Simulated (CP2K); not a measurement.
# Methyloxirane: bond lengths and angles

Methyloxirane (C₃H₆O), its geometry optimised with PBE in CP2K. Hydrogen atoms carry no label.

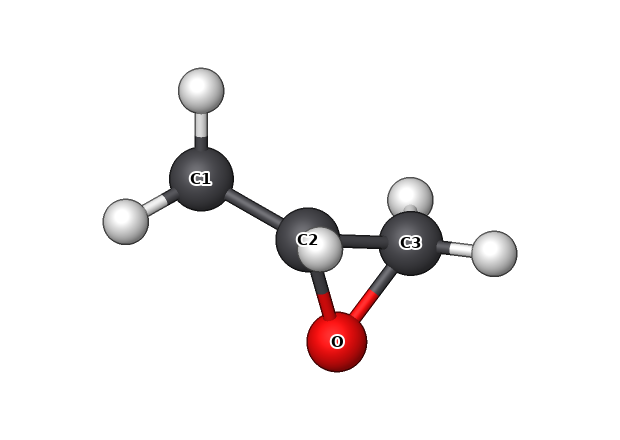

The atoms other than hydrogen don't lie in one plane. Among the bonds without hydrogen the shortest is a C–O bond with 1.451 Å, the longest a C–C bond with 1.503 Å.

| bond | length (Å) |
| --- | --- |
| C1–C2 | 1.503 |
| C2–C3 | 1.473 |
| C2–O | 1.455 |
| C3–O | 1.451 |

| angle | degrees |
| --- | --- |
| C1–C2–C3 | 122.5 |
| C1–C2–O | 116.3 |
| C3–C2–O | 59.4 |
| C2–C3–O | 59.7 |
| C2–O–C3 | 60.9 |

Run time: 92 s on 2 threads of Arm Neoverse V2, shared host (CP2K, relaxation, PBE, C3H6O, 10 atoms, basis TZV2P-MOLOPT).
